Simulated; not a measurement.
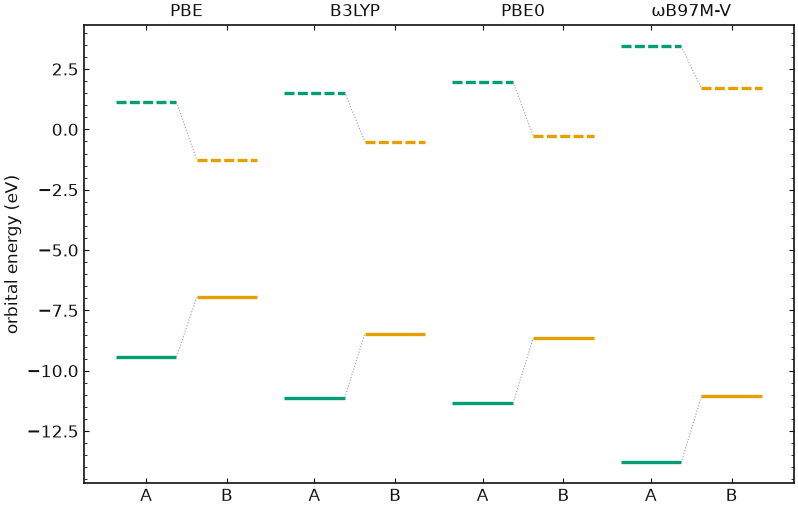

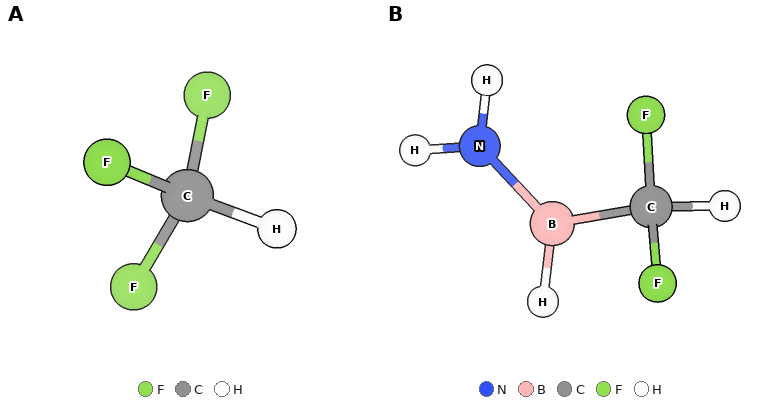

One change: A, CHF₃ (SMILES FC(F)F), becomes B, CH₄BF₂N (SMILES NBC(F)F). F on C is replaced by BNH₃ (bound through B). HOMO (solid) and LUMO (dashed) computed in def2-TZVPP at PBE0-D4/def2-TZVP geometries, both minima by their frequencies, gas phase. Empty levels above zero depend strongly on the basis.

> What does the change do to HOMO and LUMO?

PBE: the HOMO rises by 2.46 eV, the LUMO falls by 2.40 eV, and the separation goes from 10.56 to 5.70 eV. B3LYP: the HOMO rises by 2.66 eV, the LUMO falls by 2.04 eV, and the separation goes from 12.64 to 7.94 eV. PBE0: the HOMO rises by 2.69 eV, the LUMO falls by 2.23 eV, and the separation goes from 13.31 to 8.39 eV. ωB97M-V: the HOMO rises by 2.75 eV, the LUMO falls by 1.76 eV, and the separation goes from 17.25 to 12.74 eV.

> Do the functionals agree on the effect?

They agree on the direction for both levels; the HOMO shift lies between 2.46 and 2.75 eV and the LUMO shift between −2.40 and −1.76 eV, while the separations themselves differ by up to 7.0 eV between functionals.

Known limits of this run: one conformer of each flexible molecule.
